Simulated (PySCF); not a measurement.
**C5H5BOS (SMILES BCc1cc(=O)c1=S): density, localisation and related maps**

The calculation's input:

```
{"job": {"kind": "nmr", "xc": "PBE0", "basis": "pcSseg-1"}, "charge": 0, "multiplicity": 1}
B      2.111164     0.437901     0.318456
C      1.081879    -0.254954    -0.663727
C     -0.302458    -0.247241    -0.190951
C     -1.140583    -1.126326     0.439993
C     -2.248095    -0.145383     0.503124
O     -3.368302    -0.116979     0.912373
C     -1.305968     0.828164    -0.198571
S     -1.329924     2.345713    -0.741615
H      3.242327     0.395376     0.037745
H      1.751914     0.977616     1.287884
H      1.140298     0.323040    -1.593086
H      1.405463    -1.271959    -0.895971
H     -1.042102    -2.144480     0.766619
```

Run with:

```sh
OMP_NUM_THREADS=1 python probes_run.py task.json out
```

Geometry: GFN2-xTB.

Computed with PySCF, PBE0/pcSseg-1, SCF density, gas phase, non-relativistic.

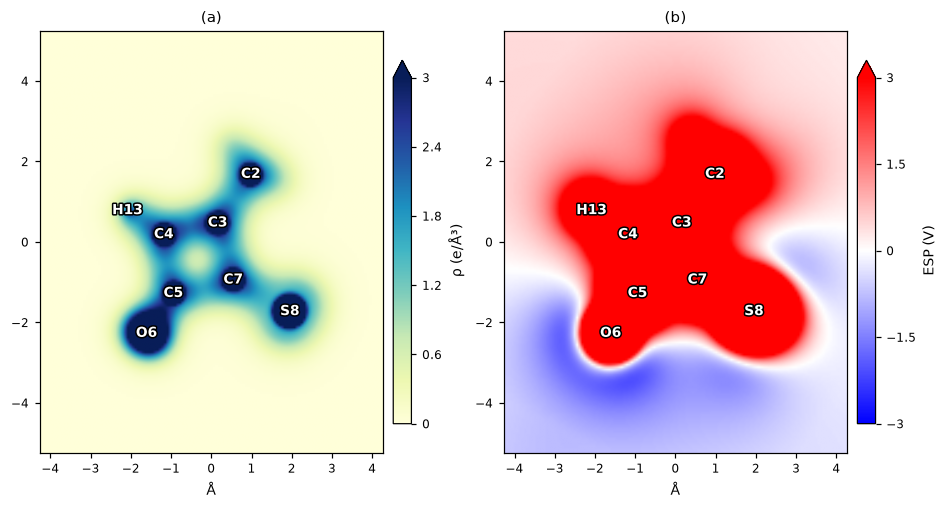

Figure 1. (a) total electron density; (b) molecular electrostatic potential on the plane of atoms C2, C3 and C4.

> What does the map show?

The section cuts through C, O, S and H sites.
C–O (1.19 Å): ρ is about 3.4 e/Å³ halfway.
C–C (1.37 Å): the density is about 2.2 e/Å³ at the midpoint.
C–S (1.61 Å): the density is about 1.6 e/Å³ at the midpoint.
C–H (1.07 Å): ρ at the midpoint is about 2.1 e/Å³.
C–C (1.46 Å): the density is about 1.8 e/Å³ at the midpoint.
In this plane, outside the dense part of the molecule, the potential is most negative (−2.1 V) near O6.

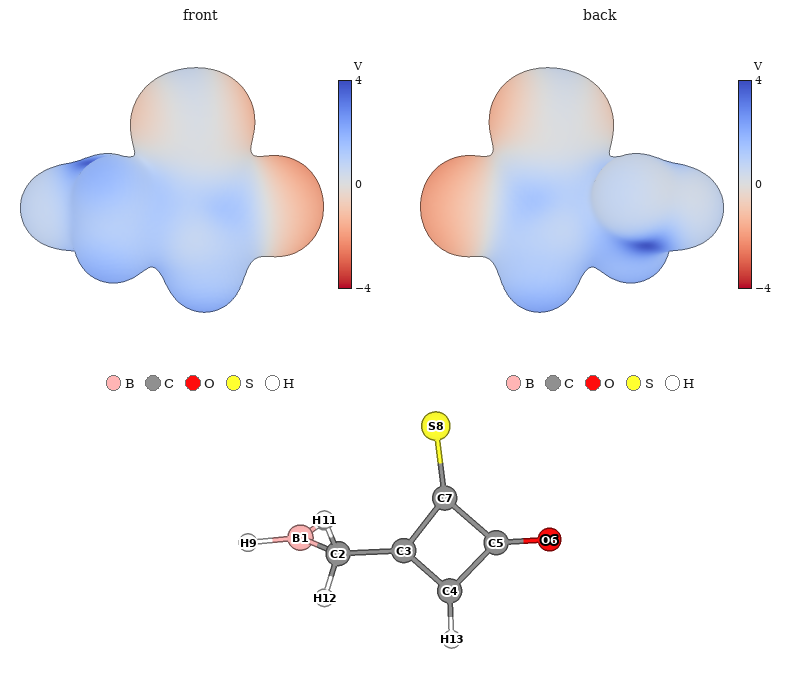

Figure 2. The molecular electrostatic potential painted on the density surface at 0.004 e/bohr³, seen from the front and from behind; the colour scale runs from red (negative) to blue (positive). The bare structure is drawn below in the same view.

> Where is the surface potential most negative and most positive?

The most negative region (about −1.9 V, or −44 kcal/mol for a unit charge) lies over O6, the most positive (about +3.4 V, or +78 kcal/mol for a unit charge) over B1. O6 is a likely acceptor of a hydrogen bond.

> How polar is the molecule by this calculation?

Its dipole moment is 5.28 D.

Run time: the PBE0/pcSseg-1 NMR shielding run behind this (13 atoms in its input) took 34 s of wall time on one thread of Arm Neoverse V1, with a peak memory of 0.75 GiB. The host was shared with other jobs, which can slow a run.
